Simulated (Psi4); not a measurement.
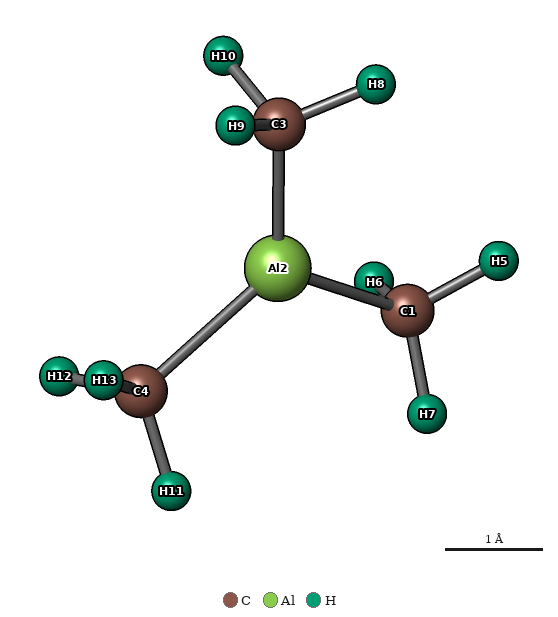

Fig. 1: The structure as given in the input (ball-and-stick view, seen at a tilt; atoms are numbered from 1 in the order of the input). Sticks mark near contacts. Bond lengths as drawn: Al–C 1.66 to 1.96 Å and C–H 1.09 to 1.10 Å.

## Single-point calculation, with input and output: C$_{3}$H$_{9}$Al

The run: single-point calculation of C$_{3}$H$_{9}$Al, SMILES [CH3][Al]([CH3])[CH3]. Method and program: PBE0/def2-TZVP, RKS, dispersion D4 (Psi4 1.11).

**Input file (job.inp)**
```
memory 1600 MB

molecule {
  C     -0.316891     1.700576    -0.593180
  Al     0.217379    -0.007124     0.203460
  C      1.221370    -0.027200     1.531300
  C     -0.509081    -1.684154    -0.500890
  H      0.440569     2.479606    -0.468710
  H     -1.228151     2.071276    -0.107170
  H     -0.546701     1.614666    -1.659030
  H      1.916950     0.816720     1.546080
  H      1.802660    -0.950480     1.607140
  H      0.626840     0.043510     2.450840
  H     -0.732631    -1.630324    -1.570160
  H     -1.453981    -1.923344     0.003080
  H      0.156559    -2.535624    -0.333420
  symmetry c1
}

set {
  reference rks
}

result = energy('pbe0-d4/def2-TZVP')
```

Run on 1 thread of AMD EPYC (Zen 3), 192 GiB of memory available, shared host.

Launch command:
```bash
psi4 -i job.inp -o job.out -n 1
```

**Log**
```
Psi4 1.11 release

   => Loading Basis Set <=

    Name: DEF2-TZVP
    Role: ORBITAL
    Keyword: BASIS

   => PBE0-D4(BJ,EEQ)ATM: Empirical Dispersion <=

        a1 =       0.400856
        a2 =       5.029288
       alp =      16.000000
        s6 =       1.000000
        s8 =       1.200655
        s9 =       1.000000
        ga =       3.000000
        gc =       2.000000
        wf =       6.000000

         ---------------------------------------------------------
                                   SCF
                              RKS Reference
                        1 Threads,   1525 MiB Core
         ---------------------------------------------------------

  ==> Geometry <==

    Molecular point group: c1
    Full point group: C1

    Geometry (in Angstrom), charge = 0, multiplicity = 1:

       Center              X                  Y                   Z               Mass
    ------------   -----------------  -----------------  -----------------  -----------------
         C           -0.477883071872     1.705234526516    -0.762732159514    12.000000000000
         AL           0.056386928128    -0.002465473484     0.033907840486    26.981538530000
         C            1.060377928128    -0.022541473484     1.361747840486    12.000000000000
         C           -0.670073071872    -1.679495473484    -0.670442159514    12.000000000000
         H            0.279576928128     2.484264526516    -0.638262159514     1.007825032230
         H           -1.389143071872     2.075934526516    -0.276722159514     1.007825032230
         H           -0.707693071872     1.619324526516    -1.828582159514     1.007825032230
         H            1.755957928128     0.821378526516     1.376527840486     1.007825032230
         H            1.641667928128    -0.945821473484     1.437587840486     1.007825032230
         H            0.465847928128     0.048168526516     2.281287840486     1.007825032230
         H           -0.893623071872    -1.625665473484    -1.739712159514     1.007825032230
         H           -1.614973071872    -1.918685473484    -0.166472159514     1.007825032230
         H           -0.004433071872    -2.530965473484    -0.502972159514     1.007825032230

  Running in c1 symmetry.

  Rotational constants: A =      0.19962  B =      0.16630  C =      0.09550 [cm^-1]
  Rotational constants: A =   5984.54115  B =   4985.67731  C =   2863.05092 [MHz]
  Nuclear repulsion =  157.514439743130481

  Charge       = 0
  Multiplicity = 1
  Electrons    = 40
  Nalpha       = 20
  Nbeta        = 20

  ==> Algorithm <==

  SCF Algorithm Type is DF.
  DIIS enabled.
  MOM disabled.
  Fractional occupation disabled.
  Guess Type is SAD.
  Energy threshold   = 1.00e-06
  Density threshold  = 1.00e-06
  Integral threshold = 1.00e-12

  ==> Primary Basis <==

  Basis Set: DEF2-TZVP
    Blend: DEF2-TZVP
    Number of shells: 82
    Number of basis functions: 184
    Number of Cartesian functions: 204
    Spherical Harmonics?: true
    Max angular momentum: 3

  ==> DFT Potential <==

   => LibXC <=

    Version 7.1.2

   => Composite Functional: PBE0-D4BJEEQATM <=

    PBE0-d4bjeeqatm Hyb-GGA Exchange-Correlation Functional

    Deriv               =              1
    GGA                 =           TRUE
    Meta                =          FALSE

    Exchange Hybrid     =           TRUE
    MP2 Hybrid          =          FALSE

   => Exchange Functionals <=

    0.7500   Perdew, Burke & Ernzerhof

   => Exact (HF) Exchange <=

    0.2500               HF

   => Correlation Functionals <=

    1.0000   Perdew, Burke & Ernzerhof

   => LibXC Density Thresholds  <==

    XC_HYB_GGA_XC_PBEH:  1.00E-15

   => Molecular Quadrature <=

    Radial Scheme          =       TREUTLER
    Pruning Scheme         =           NONE
    Nuclear Scheme         =       TREUTLER

    Blocking Scheme        =         OCTREE
    BS radius alpha        =              1
    Pruning alpha          =              1
    Radial Points          =             75
    Spherical Points       =            302
    Total Points           =         280000
    Total Blocks           =           2126
    Max Points             =            256
    Max Functions          =            180
    Weights Tolerance      =       1.00E-15

   => Loading Basis Set <=

    Name: (DEF2-TZVP AUX)
    Role: JKFIT
    Keyword: DF_BASIS_SCF

  ==> Integral Setup <==

  DFHelper Memory: AOs need 0.136 GiB; user supplied 0.136 GiB.
  SCF_SUBTYPE=INCORE selected. In-core MEM_DF algorithm will be used.
  Using in-core AOs.

  ==> MemDFJK: Density-Fitted J/K Matrices <==

    J tasked:                   Yes
    K tasked:                   Yes
    wK tasked:                   No
    Memory [MiB]:               139
    Algorithm:                 Core
    Schwarz Cutoff:           1E-12
    Mask sparsity (%):       2.1916
    Fitting Condition:        1E-10

   => Auxiliary Basis Set <=

  Basis Set: (DEF2-TZVP AUX)
    Blend: DEF2-UNIVERSAL-JKFIT
    Number of shells: 167
    Number of basis functions: 515
    Number of Cartesian functions: 602
    Spherical Harmonics?: true
    Max angular momentum: 4

  Cached 50.0% of DFT collocation blocks in 0.530 [GiB].

  Minimum eigenvalue in the overlap matrix is 1.2783333844E-03.
  Reciprocal condition number of the overlap matrix is 1.6641479592E-04.
    Using symmetric orthogonalization.

  ==> Pre-Iterations <==

  SCF Guess: Superposition of Atomic Densities via on-the-fly atomic UHF (no occupation information).

   -------------------------
    Irrep   Nso     Nmo
   -------------------------
     A        184     184
   -------------------------
    Total     184     184
   -------------------------

  ==> Iterations <==

                           Total Energy        Delta E     RMS |[F,P]|

   @DF-RKS iter SAD:  -361.09180413201074   -3.61092e+02   0.00000e+00
   @DF-RKS iter   1:  -361.13343834686469   -4.16342e-02   7.05592e-03 ADIIS/DIIS
   @DF-RKS iter   2:  -360.88574797010386    2.47690e-01   7.20311e-03 ADIIS/DIIS
   @DF-RKS iter   3:  -361.93010845742845   -1.04436e+00   4.66666e-04 ADIIS/DIIS
   @DF-RKS iter   4:  -361.93451701644705   -4.40856e-03   1.42279e-04 ADIIS/DIIS
   @DF-RKS iter   5:  -361.93494179750803   -4.24781e-04   2.94185e-05 DIIS
   @DF-RKS iter   6:  -361.93495223814034   -1.04406e-05   4.63410e-06 DIIS
   @DF-RKS iter   7:  -361.93495235837634   -1.20236e-07   7.62345e-07 DIIS
  Energy and wave function converged.

  ==> Post-Iterations <==

   Electrons on quadrature grid:
      Ntotal   =   39.9999732026 ; deviation = -2.680e-05

    Orbital Energies [Eh]
    ---------------------

    Doubly Occupied:

       1A    -56.075969     2A    -10.175218     3A    -10.175197
       4A    -10.172430     5A     -4.119040     6A     -2.653789
       7A     -2.646320     8A     -2.644553     9A     -0.716805
      10A     -0.682703    11A     -0.676967    12A     -0.420841
      13A     -0.419378    14A     -0.396175    15A     -0.390264
      16A     -0.385441    17A     -0.384322    18A     -0.380725
      19A     -0.282976    20A     -0.267384

    Virtual:

      21A     -0.002218    22A      0.014358    23A      0.064803
      24A      0.068084    25A      0.087374    26A      0.098372
      27A      0.112944    28A      0.132871    29A      0.138521
      30A      0.146502    31A      0.169000    32A      0.175103
      33A      0.176310    34A      0.195384    35A      0.196194
      36A      0.207789    37A      0.239984    38A      0.252121
      39A      0.252822    40A      0.266292    41A      0.273671
      42A      0.281797    43A      0.303185    44A      0.313399
      45A      0.319640    46A      0.324058    47A      0.351562
      48A      0.355537    49A      0.409930    50A      0.437296
      51A      0.440283    52A      0.451380    53A      0.480904
      54A      0.485958    55A      0.498318    56A      0.507307
      57A      0.516322    58A      0.519588    59A      0.579777
      60A      0.613465    61A      0.642951    62A      0.665803
      63A      0.690443    64A      0.729086    65A      0.739833
      66A      0.755377    67A      0.772101    68A      0.777583
      69A      0.803726    70A      0.817548    71A      0.832654
      72A      0.834417    73A      0.907181    74A      0.928233
      75A      0.959127    76A      0.983241    77A      0.983484
      78A      1.018111    79A      1.033769    80A      1.039789
      81A      1.078910    82A      1.121943    83A      1.175036
      84A      1.178495    85A      1.202576    86A      1.240869
      87A      1.268243    88A      1.271687    89A      1.397781
      90A      1.448533    91A      1.520363    92A      1.532260
      93A      1.536601    94A      1.558841    95A      1.569540
      96A      1.572662    97A      1.597562    98A      1.613371
      99A      1.614984   100A      1.644315   101A      1.646602
     102A      1.655683   103A      1.868959   104A      1.892799
     105A      1.920462   106A      1.933726   107A      1.961258
     108A      1.963537   109A      2.008831   110A      2.028251
     111A      2.046717   112A      2.089086   113A      2.109615
     114A      2.126416   115A      2.163583   116A      2.214282
     117A      2.233727   118A      2.327857   119A      2.330575
     120A      2.385738   121A      2.398204   122A      2.405693
     123A      2.410491   124A      2.414113   125A      2.431295
     126A      2.435793   127A      2.469075   128A      2.507692
     129A      2.520225   130A      2.596371   131A      2.608812
     132A      2.614692   133A      2.619747   134A      2.624714
     135A      2.681640   136A      2.682295   137A      2.743621
     138A      2.780521   139A      2.911571   140A      2.912676
     141A      2.939238   142A      3.137149   143A      3.159386
     144A      3.172329   145A      3.178372   146A      3.197775
     147A      3.241949   148A      3.265167   149A      3.281189
     150A      3.298666   151A      3.306006   152A      3.325743
     153A      3.326989   154A      3.341352   155A      3.380804
     156A      3.399499   157A      3.441299   158A      3.479301
     159A      3.548227   160A      3.568044   161A      3.576775
     162A      3.613622   163A      3.617944   164A      3.639744
     165A      3.663082   166A      3.664824   167A      3.731468
     168A      3.895688   169A      4.274575   170A      4.293416
     171A      4.294493   172A      4.301074   173A      4.310464
     174A      4.315178   175A      4.370025   176A      4.388899
     177A      4.425259   178A      8.427298   179A      9.366684
     180A      9.747619   181A      9.946621   182A     22.282696
     183A     22.334363   184A     22.360470

    Final Occupation by Irrep:
              A
    DOCC [    20 ]
    NA   [    20 ]
    NB   [    20 ]

  @DF-RKS Final Energy:  -361.93495235837634

   => Energetics <=

    Nuclear Repulsion Energy =            157.5144397431304810
    One-Electron Energy =                -810.1747949224644572
    Two-Electron Energy =                 319.6531038945816476
    DFT Exchange-Correlation Energy =     -28.9211170046305881
    Empirical Dispersion Energy =          -0.0065840689934495
    VV10 Nonlocal Energy =                  0.0000000000000000
    Total Energy =                       -361.9349523583763357

Computation Completed

Properties will be evaluated at   0.000000,   0.000000,   0.000000 [a0]

Properties computed using the SCF density matrix

 Multipole Moments:

 ------------------------------------------------------------------------------------
     Multipole            Electronic (a.u.)      Nuclear  (a.u.)        Total (a.u.)
 ------------------------------------------------------------------------------------

 L = 1.  Multiply by 2.5417464519 to convert [e a0] to [Debye]
 Dipole X            :          0.6918239           -0.4899188            0.2019050
 Dipole Y            :         -0.0328237            0.0284726           -0.0043511
 Dipole Z            :          0.3434264           -0.0851820            0.2582444
 Magnitude           :                                                    0.3278334

 ------------------------------------------------------------------------------------

	total time  =         24 seconds =       0.40 minutes

    Psi4 run time: 0:00:23.89
```

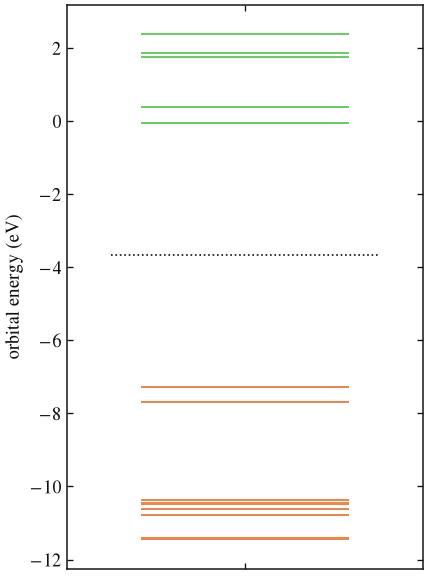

Fig. 2: Orbital energies near the frontier; the dotted line parts filled from empty levels, and levels within 0.02 eV of each other stand side by side. Highest filled −7.28 eV, lowest empty −0.06 eV, 7.22 eV apart.

**Summary**

```tsv
quantity	value
outcome	converged
total energy	−361.934952 hartree
dispersion energy	−0.006584 hartree
basis functions	184
HOMO	−7.28 eV
LUMO	−0.06 eV
dipole moment	0.83 D
wall time	26 s
peak memory	0.9 GiB
```
